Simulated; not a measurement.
A series of calculations on C₃H₁₀SeSi

Part 1: Relaxation

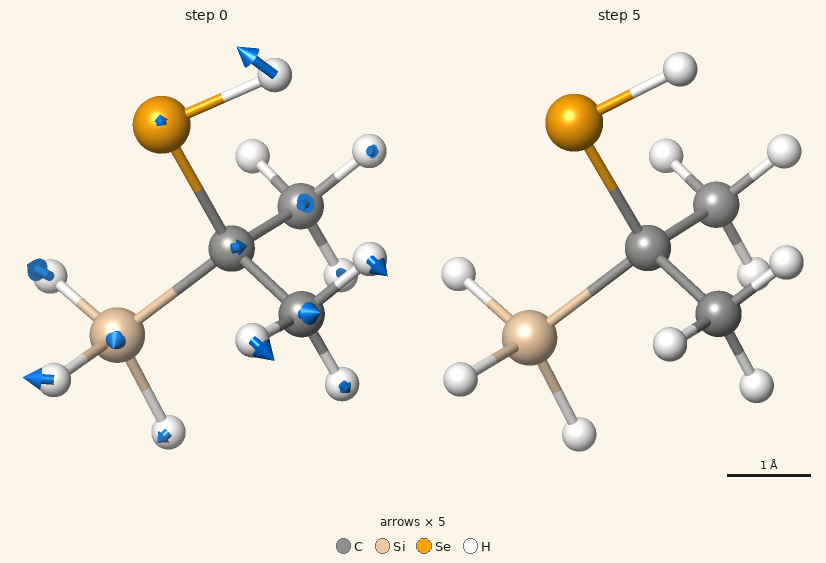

The structure of C3H10SeSi before (left) and after (right) a relaxation, at one scale. The blue arrows give the displacements, magnified 5 times.

A ball-and-stick model, seen from a free direction.

The run was meant to prepare an end point of a later path (torsion) calculation, from a guessed geometry; whether the relaxed structure still is that end point isn't judged here.

Theory: RKS PBE-D4/def2-SVP. Set-up: no spin polarisation; force threshold 0.015 eV/Å; at most 40 steps.

Q: Describe what moved and what it gained.

A: An H atom moves most after the best rigid fit: 0.12 Å. Largest moves by element: H 0.12 Å, C 0.08 Å, Si 0.06 Å, Se 0.03 Å. Near-neighbour distances that change, for instance: H–Si 1.359 → 1.504 Å, H–Se 1.544 → 1.490 Å, C–C 1.485 → 1.534 Å, C–H 1.155 → 1.111 Å. Bond angles that change, for instance: C–C–H 116.0° → 110.6°, C–Si–H 106.2° → 110.6°, H–Si–H 113.1° → 109.1°. Over 5 geometry steps the energy falls by 0.464 eV. Largest force component: 3.6 eV/Å at the start, 0.012 eV/Å at the end. The run took 24 s on 2 threads of Intel(R) Xeon(R) Platinum 8259CL CPU @ 2.50GHz (Skylake/Cascade Lake), on a shared host, peak memory 0.23 GiB.

Part 2: Relaxation

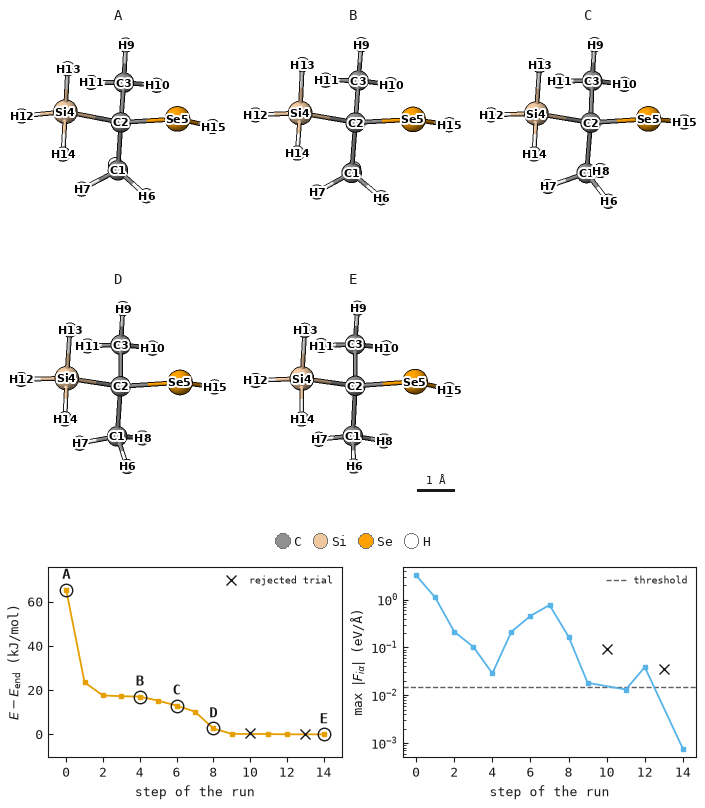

Frames of a relaxation of C3H10SeSi, marked on the history of the run. The picture is a ball-and-stick view, seen at a tilt.

The run was meant to prepare an end point of a later path (torsion) calculation, from a guessed geometry; whether the relaxed structure still is that end point isn't judged here.

These are results of RKS PBE-D4/def2-SVP, not measurements.

The input:
```yaml
crystal:
  periodic: [false, false, false]
  atoms:
    - { symbol: C, position_ang: [-1.3712, 0.246, 0.3299] }
    - { symbol: C, position_ang: [0.0228, 0.1639, -0.1739] }
    - { symbol: C, position_ang: [0.00201, -0.17724, -1.63956] }
    - { symbol: Si, position_ang: [0.91454, 1.80837, 0.04525] }
    - { symbol: Se, position_ang: [1.06772, -1.18116, 0.80631] }
    - { symbol: H, position_ang: [-1.6231, -0.425, 1.1283] }
    - { symbol: H, position_ang: [-1.5817, 1.3143, 0.7164] }
    - { symbol: H, position_ang: [-2.0916, 0.1208, -0.5223] }
    - { symbol: H, position_ang: [1.03166, -0.24406, -2.09673] }
    - { symbol: H, position_ang: [-0.47827, -1.16475, -1.86195] }
    - { symbol: H, position_ang: [-0.56293, 0.59191, -2.25576] }
    - { symbol: H, position_ang: [0.11151, 2.86008, -0.65338] }
    - { symbol: H, position_ang: [2.20484, 1.75358, -0.37667] }
    - { symbol: H, position_ang: [0.8463, 2.13364, 1.52891] }
    - { symbol: H, position_ang: [0.11163, -2.3041, 0.34898] }
basis:
  gaussian: { orbitals: def2-SVP }
hamiltonian:
  xc: pbe
  dispersion: d4
relax:
  f_tol: 0.015
  max_steps: 40
```

Launched with:
```bash
dft run input.yaml --threads 2 --pin off --max-ram 3072MiB --backend cpu --events-out ev --progress --plain --runs-dir out
```

### Describe the path.

After 12 accepted moves (14 points after the start) the energy has fallen by 65.4 kJ/mol. The largest force component goes from 3.2 to 0.00076 eV/Å. The line search rejected the trial steps at points 10, 13 of the run, counted from 0. The forces were under the threshold at step 11 (counted from 0), but the run went on from there. The atom that moves furthest after the best rigid fit is H8 (1.04 Å). Largest moves by element: H 1.04 Å, Se 0.14 Å, C 0.13 Å, Si 0.13 Å. Some distances before and after: Si4–H13 1.359 → 1.504 Å, Se5–H15 1.544 → 1.490 Å, C1–C2 1.485 → 1.534 Å, C1–H7 1.155 → 1.113 Å. Among the angles between lasting bonds that change: C2–Si4–H14 106.2° → 110.6°, H12–Si4–H13 113.1° → 109.0°, C2–C1–H6 116.0° → 112.1°. Among other motions, groups turn about C1–C2 by about 60°. From step 0 to 4: H8 moves most (0.15 Å), energy −48.3 kJ/mol. From step 4 to 6: H atoms move most (0.33 Å), energy −4.06 kJ/mol. From step 6 to 8: H atoms move most (0.39 Å), energy −10.3 kJ/mol. From step 8 to 14: H atoms move most (0.26 Å), energy −2.68 kJ/mol.

| step | E − E(0), kJ/mol | largest force component, eV/Å | note |
| --- | --- | --- | --- |
| 0 | 0.00 | 3.2036 |  |
| 1 | -41.87 | 1.1080 |  |
| 2 | -47.80 | 0.2128 |  |
| 3 | -48.12 | 0.1029 |  |
| 4 | -48.32 | 0.0286 |  |
| 5 | -50.14 | 0.2129 |  |
| 6 | -52.39 | 0.4556 |  |
| 7 | -55.08 | 0.7701 |  |
| 8 | -62.71 | 0.1672 |  |
| 9 | -65.16 | 0.0182 |  |
| 10 | -64.85 | 0.0942 | rejected |
| 11 | -65.27 | 0.0131 |  |
| 12 | -65.38 | 0.0387 |  |
| 13 | -65.37 | 0.0346 | rejected |
| 14 | -65.39 | 0.0008 |  |

Part 3: Path

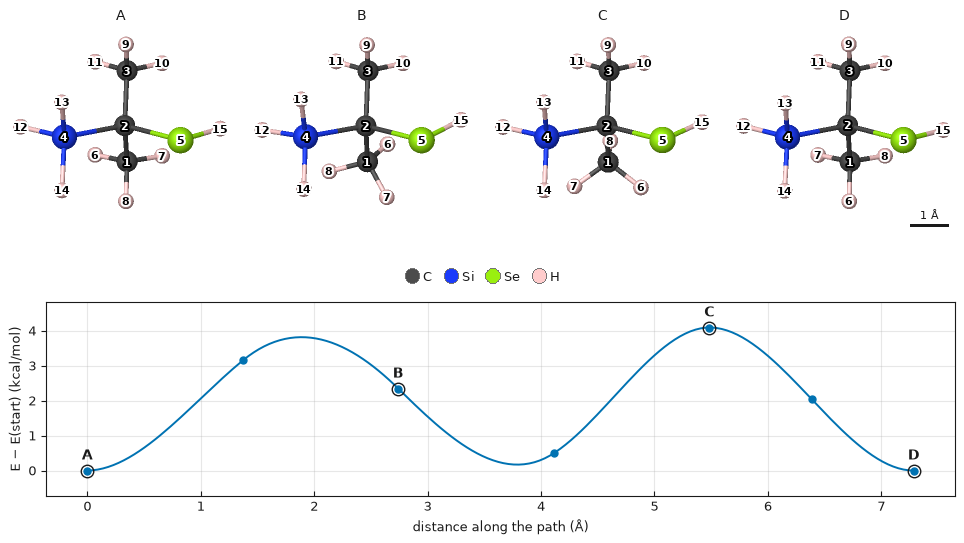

NEB run on C3H10SeSi. Images are numbered from 0 (start) to 6 (end). Frames A to D are images 0, 2, 4, 6. Style: ball-and-stick. Shown at a tilt.

These are results of RKS PBE-D4/def2-SVP, not measurements. Run with 5 movable images; climbing image; force threshold 0.05 eV/Å; iteration limit 57; starting path through a guess of the saddle point.

**What happens along the path, and what is the barrier?**

The path has more than one stage, and so few images may leave a stage unresolved. No bond forms or breaks between the ends. Among the angles between lasting bonds that change up to the highest image: C2–C1–H7 110.8° → 112.9°. The two ends have the same energy, and the highest point, image 4, lies 4.09 kcal/mol above the start. The profile has 2 maxima (images 1, 4) with a dip at image 3 (+0.49 kcal/mol), so the process runs in steps. The band converged in 17 iterations. The largest component of the band force went from 190 to 0.046 eV/Å. The climbing image converged on the top of the path. Its vibrational analysis gives one imaginary mode (255i cm⁻¹), as a transition state must have.

Cost: 5 min on 2 threads of Intel(R) Xeon(R) Platinum 8259CL CPU @ 2.50GHz (Skylake/Cascade Lake), with other jobs on the host, peak memory 0.24 GiB.
